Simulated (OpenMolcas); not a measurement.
**A OpenMolcas job on C3HF (SMILES C#C[C]F)**

Aim: the excited states of C3HF.

The calculation is run with OpenMolcas 26.06.

## (1) The structure to begin with

C3HF: 5 atoms, total charge 0, spin state triplet. SMILES: `C#C[C]F`. The shape is that of a GFN2-xTB optimisation.

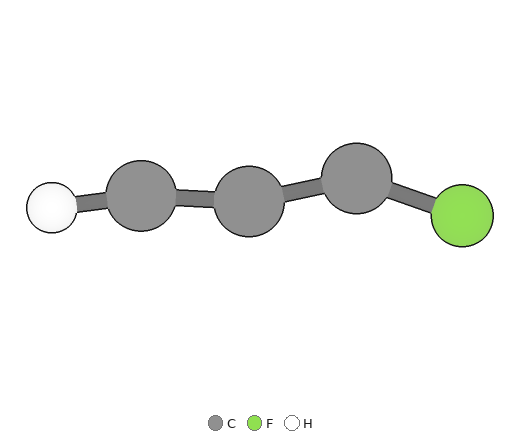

Viewed from a chosen angle; carbon grey, fluorine green, hydrogen white.

## (2) The input as written

step4.inp

```
* C3HF CASPT2
&GATEWAY
Coord
5
bohr
C      1.37207345     2.01522284    -0.05914843
C      0.01031790     0.07354814    -0.02324363
C     -0.94132927    -2.09714246     0.43153786
F     -2.60995744    -3.81235238    -0.13454850
H      2.16891426     3.82072387    -0.21459730
Basis = ANO-R2
Group = NoSym
RICD
&SEWARD
&RASSCF
FileOrb = $CurrDir/step2.RasOrb
Spin = 3
Nactel = 6 0 0
Inactive = 11
Ras2 = 5
CIRoot = 48 48 1
OrbListing = Nothing
&CASPT2
Multistate = all
```

Command:

```
$ export MOLCAS_MEM=1860
$ pymolcas step4.inp > step4.log
```

Log:

```text
--- Start Module: gateway ---

                                              &GATEWAY

                       available to each process: 1.9 GB of memory, 1 thread

++    Symmetry information:
      ---------------------

                    Character Table for C1

                             E
                    a        1  x, y, xy, Rz, z, xz, Ry, yz, Rx, I
--

++    Basis set information:
      ----------------------

      Basis set label: C.ANO-R...4S4P2D1F.

      Electronic valence basis set:
      ------------------
      Associated Effective Charge   6.000000 au
      Associated Actual Charge      6.000000 au
      Nuclear Model: Finite nucleus - Gaussian distribution
        Gaussian exponent, Xi/bohr**(-2):  6.80775E+08

      Shell  nPrim  nBasis  Cartesian Spherical Contaminant
         s      12       4        X
         p       7       4        X
         d       3       2                 X
         f       2       1                 X

      Basis set label: F.ANO-R...4S4P2D1F.

      Electronic valence basis set:
      ------------------
      Associated Effective Charge   9.000000 au
      Associated Actual Charge      9.000000 au
      Nuclear Model: Finite nucleus - Gaussian distribution
        Gaussian exponent, Xi/bohr**(-2):  5.35469E+08

[... 130 lines left out ...]
      Nuclear repulsion energy =   85.12204836
[... 31 lines left out ...]
++    CI expansion specifications:
      ----------------------------

      Number of CSFs                            45
      Number of determinants                    50
      Number of root(s) required                48
      Root chosen for geometry opt.             48
      CI roots used                              1     2     3     4     5     6     7     8     9    10
                                                11    12    13    14    15    16    17    18    19    20
                                                21    22    23    24    25    26    27    28    29    30
                                                31    32    33    34    35    36    37    38    39    40
                                                41    42    43    44    45    46    47    48
      weights                                0.021 0.021 0.021 0.021 0.021 0.021 0.021 0.021 0.021 0.021
                                             0.021 0.021 0.021 0.021 0.021 0.021 0.021 0.021 0.021 0.021
                                             0.021 0.021 0.021 0.021 0.021 0.021 0.021 0.021 0.021 0.021
                                             0.021 0.021 0.021 0.021 0.021 0.021 0.021 0.021 0.021 0.021
                                             0.021 0.021 0.021 0.021 0.021 0.021 0.021 0.021
      highest root included in the CI           48
      max. size of the explicit Hamiltonian     45
--
 ************ ERROR ***********
  You can't ask for more roots
  than there are configurations
 ******************************

--- Stop Module: rasscf /rc=_RC_INPUT_ERROR_ ---

.####################.
.# User input error #.
.####################.

    Timing: Wall=8.43 User=7.77 System=0.62
```

It took 9 s on 1 thread of Intel Xeon at 2.70GHz, shared host; peak memory 0.14 GiB.

## (3) What went wrong

The program broke off before the end.

The log says `You can't ask for more roots`. The fault: more states are asked for than the space holds.
